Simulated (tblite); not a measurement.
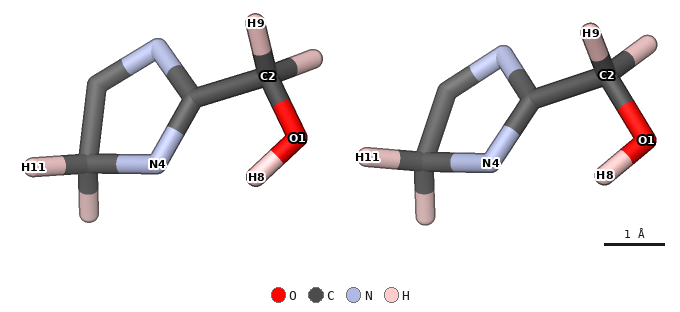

Two geometries of C$_{4}$H$_{5}$N$_{2}$O (multiplicity 2), drawn at one scale. One is the start of a relaxation, the other its converged end. A stick model, seen at a tilt.

Level of theory: GFN2-xTB geometry optimisation, gas phase in tblite 0.8.0. 

Which of the two is the end point?

Answer. The left one is the relaxed one. An H atom moves most after the best rigid fit: 0.26 Å. By element the largest moves are H 0.26 Å, O 0.25 Å, C 0.21 Å, N 0.20 Å. Some distances before and after: C–N 1.161 → 1.257 Å, C–C 1.430 → 1.493 Å, C–N 1.499 → 1.440 Å, C–C 1.523 → 1.481 Å. Among the angles between lasting bonds that change: C–C–N 123.5° → 113.1°, C–N–C 101.7° → 106.6°, C–N–C 100.0° → 104.2°. Groups turn about C–O by about 25°, C–C by about 20°. After 52 geometry steps the energy has fallen by 0.798 eV.

The GFN2-xTB geometry optimisation behind this (12 atoms in its input) took 0.24 s of wall time on one thread of Arm Neoverse V1, with a peak memory of 0.18 GiB. The host was shared with other jobs, which can slow a run.
